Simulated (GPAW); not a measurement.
# Cr2N(OH)2 MXene monolayer: dipole along the normal against field, fitted and tested on a withheld row

System: Cr2N(OH)2 MXene monolayer, 2 H, 2 O, 2 Cr and 1 N in the cell. Cell as run: a = 2.973, b = 2.973, c = 22.593 Å, angles 90.0, 90.0, 120.0°, 7 atoms. From the study “Cr2N(OH)2 MXene monolayer in an electric field”.

Method: GPAW, PAW setups; layer in a repeated cell with vacuum, relaxation of atoms and in-plane cell; induced dipole against applied field (GPAW 26.7.0). Settings shared by all rows: cutoff 500 eV. One magnetic start was tried; another order may lie lower. The layer's cell and atoms come from the relaxation; spin-orbit coupling and temperature are left out.

The table, with one value held back:

```csv
field (V/Å),dipole along the normal (e·Å)
-0.1,-0.0534
-0.05,-0.0267
0,0.0008
0.05,?
0.1,0.0534
0.3,0.1613
```

Q: Choose a law, fit it, and give the withheld dipole along the normal (field = 0.05 V/Å).

**Law.** In a weak field the induced dipole is proportional to the field, so the points should lie on a straight line whose intercept is the permanent dipole. In symbols, p = c0 + c1 F, with dipole along the normal in e·Å.

**Fit.** Least squares on 5 rows: the means are 0.05 for F and 0.02708 for the value; the sums about the means are Sxx = 0.1 and Sxy = 0.053635. So c1 = Sxy/Sxx = 0.53635 and c0 = 0.02708 − c1 × 0.05 = 2.6250e-4.

```csv
field (V/Å),computed,fit,computed − fit
-0.1,-0.0534,-0.05337,-0.00003
-0.05,-0.0267,-0.02656,-0.00014
0,0.0008,0.00026,0.00054
0.1,0.0534,0.05390,-0.00050
0.3,0.1613,0.16117,0.00013
```

The slope, 0.536 e Å²/V, is the response of the cell; times 14.40 eV Å it is a polarisability volume α of 7.72 Å³. Over the cell's area of 7.654 Å², 4πα/A = 12.7 Å, which in a slab model is d (1 − 1/ε).

**Prediction.** At field = 0.05 V/Å the law predicts 0.02708 e·Å. The computed value is 0.0267 e·Å, 0.00038 below the prediction. The row lies between fitted rows, so this is an interpolation. The miss is about equal to the rms residual of the fit, 0.00034.

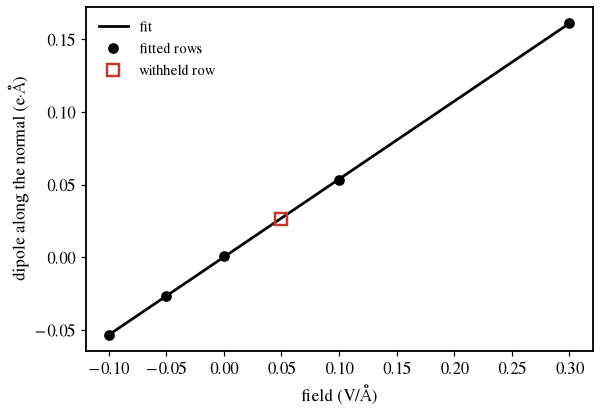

The rows, the fitted law and the withheld row.

Measured cost of this study's runs, whether or not they are used above (GPAW, whole script, PBE, spin-polarised, Cr2H2NO2, 7 atoms, k-mesh 12×12, cutoff 500 eV): 6 runs, 2 to 19 min each, on 1 thread of Arm Neoverse V1, shared host.

[Logs are printed without paths, hosts, clocks, repeated set-up lines and the standing remarks that a program may print on its own settings, such as how far it seeks lower states.]

[Hosts, paths, dates, database ids (printed as entryN), source tags and the programs' standing remarks are cut or masked in the printed files.]
